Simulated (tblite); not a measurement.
Run report: C3H10SSi2, dissociation calculation

System: C3H10SSi2.
Method: GFN1-xTB, R-SCC (tblite 0.8.0).

The geometry comes from this level: GFN2-xTB.

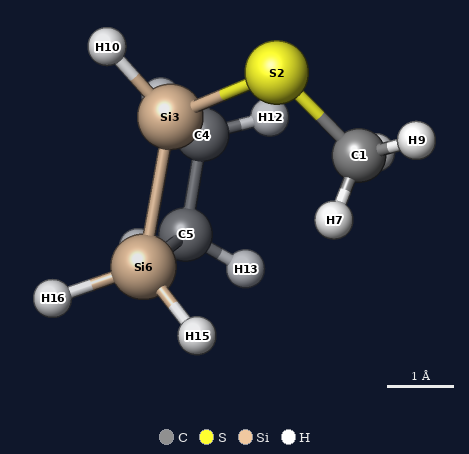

Fig. 1: The structure (ball-and-stick view, seen at a tilt; atoms are numbered from 1 in the order of the input).

**Input (job.py)**
```python
# GFN1-xTB bond snapping energies
import json
import numpy as np
from tblite.interface import Calculator
from tblite.interface import symbols_to_numbers

symbols = list(map(str, np.loadtxt("molecule.xyz", skiprows=2, usecols=0, dtype=str, ndmin=1)))
numbers = np.array(symbols_to_numbers(symbols))
positions = np.loadtxt("molecule.xyz", skiprows=2, usecols=(1, 2, 3), ndmin=2) / 0.5291772

def run(atoms, charge, uhf):
    tb = Calculator("GFN1-xTB", numbers[atoms], positions[atoms], charge=charge, uhf=uhf)
    tb.set("verbosity", 0)
    return tb.singlepoint()

wfn = run(list(range(len(numbers))), 0, 0)
a, b = [1, 2, 3, 4, 5, 9, 10, 11, 12, 13, 14, 15], [0, 6, 7, 8]  # atoms on either side of the bond
channels = [[0, 1, 0, 1], [1, 0, -1, 0], [-1, 0, 1, 0]]  # charge and unpaired electrons of a, then of b
print(f"whole molecule: E = {wfn.get('energy'):.8f} Eh")
print("fragment a:", " ".join(symbols[i] for i in a), "  fragment b:", " ".join(symbols[i] for i in b))
de = []
for qa, na, qb, nb in channels:
    ea, eb = run(a, qa, na).get("energy"), run(b, qb, nb).get("energy")
    de.append(float(ea + eb - wfn.get("energy")))
    print(f"a({qa:+d}, {na}) + b({qb:+d}, {nb}): E(a) = {ea:.6f}, E(b) = {eb:.6f} Eh, snapping energy {de[-1] * 627.5095:.3f} kcal/mol")
out = {k: np.asarray(wfn.get(k)).tolist() for k in ("energy", "gradient", "charges", "dipole", "orbital-energies", "orbital-occupations")}
out.update(symbols=symbols, positions=(positions * 0.529177210903).tolist(), snap=de)
json.dump(out, open("results.json", "w"))
```

**File molecule.xyz**
```
16

C      0.881670    -1.676540     1.629020
S      2.129470    -0.372210     1.399530
Si     1.047400     0.959480     0.082860
C      0.316520     0.111180    -1.491210
C     -1.202170     0.327420    -1.265900
Si    -1.237910     1.307110     0.393960
H     -0.014470    -1.251810     2.070050
H      0.654080    -2.137700     0.673810
H      1.312590    -2.412360     2.299630
H      2.089260     1.951630    -0.170280
H      0.648830     0.590600    -2.410580
H      0.560170    -0.945620    -1.598470
H     -1.729940    -0.624230    -1.213170
H     -1.648100     0.873490    -2.095510
H     -2.028670     0.637080     1.437870
H     -1.778730     2.662470     0.258390
```

Run as:
```bash
python job.py
```

**The program's output**
```
whole molecule: E = -19.13382445 Eh
fragment a: S Si C C Si H H H H H H H   fragment b: C H H H
a(+0, 1) + b(+0, 1): E(a) = -15.355306, E(b) = -3.624755 Eh, snapping energy 96.488 kcal/mol
a(+1, 0) + b(-1, 0): E(a) = -14.877683, E(b) = -3.823424 Eh, snapping energy 271.535 kcal/mol
a(-1, 0) + b(+1, 0): E(a) = -15.642547, E(b) = -3.042598 Eh, snapping energy 281.551 kcal/mol
```

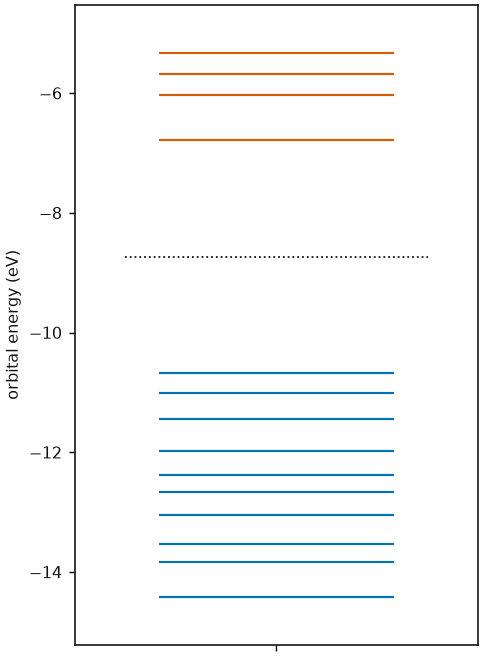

Fig. 2: Orbital energies near the frontier; the dotted line parts filled from empty levels, and levels within 0.02 eV of each other stand side by side. Highest filled −10.68 eV, lowest empty −6.79 eV, 3.89 eV apart.

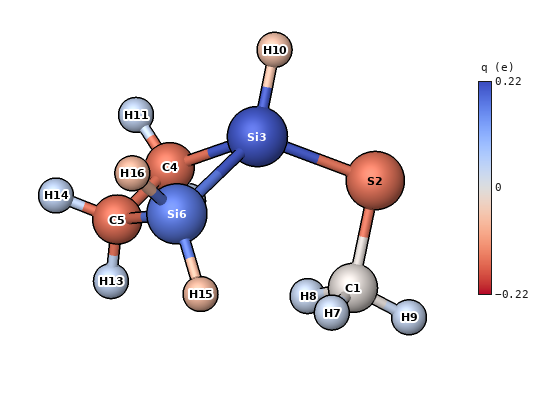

Fig. 3: Mulliken charges, as the colour of each atom (ball-and-stick view, seen at a tilt; atoms are numbered from 1 in the order of the input). By element: C −0.15 to −0.01, S −0.15, Si +0.17 to +0.20 and H −0.07 to +0.04 e.

**Key numbers**

```csv
quantity,value
outcome,converged
total energy,−19.133824 hartree
basis functions,59
largest force,1.663 eV/Å
HOMO,−10.68 eV
LUMO,−6.79 eV
dipole moment,1.70 D
hardware,"1 thread of Intel Xeon @ 2.50GHz (Skylake/Cascade Lake), 189 GiB of memory available, shared host"
wall time,0.56 s
peak memory,0.07 GiB
```
